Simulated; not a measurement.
# Vibrational modes of CSeO

CSeO, trigonal, space group R3m (No. 160). The arrows show how the atoms move in three of the vibrations at the zone centre; half a period later all arrows turn round. Modes computed with PBEsol by linear response, at the computed lattice constants.

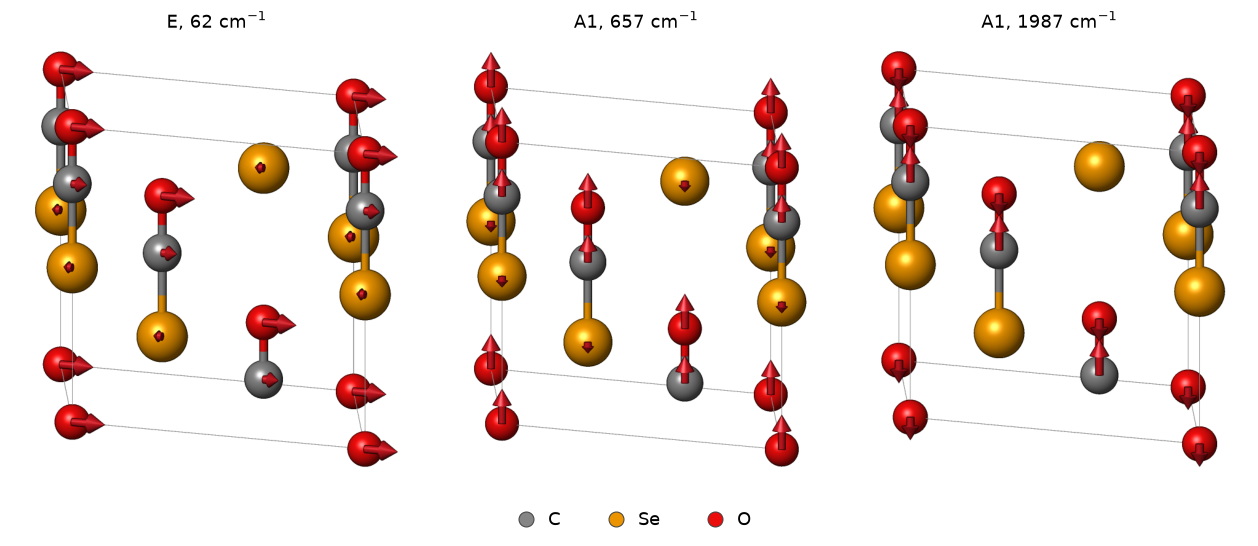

The E mode at 62 cm⁻¹ is twofold, so the motion can also point elsewhere; in it O has 66 % of the kinetic energy. It is seen in Raman scattering. The A1 mode at 657 cm⁻¹: O has 50 % of the kinetic energy. It is seen in Raman scattering. The A1 mode at 1987 cm⁻¹: C has 65 % of the kinetic energy. It is active in infrared absorption and Raman scattering. The electric field that a polar vibration sets up near the zone centre splits off a longitudinal mode at a higher frequency, which isn't drawn here.

Away from the zone centre this structure has imaginary frequencies with PBEsol, so it isn't stable at this level.

This is a hypothetical crystal: its structure was drawn up for calculations, not measured.

Measured cost: 4.5 min on 4 threads of Arm Neoverse V2, shared host (DFPT phonons and Raman tensors, PBEsol, CSeO, 3 atoms, k-mesh 6×6×6, cutoff 1170.1 eV).
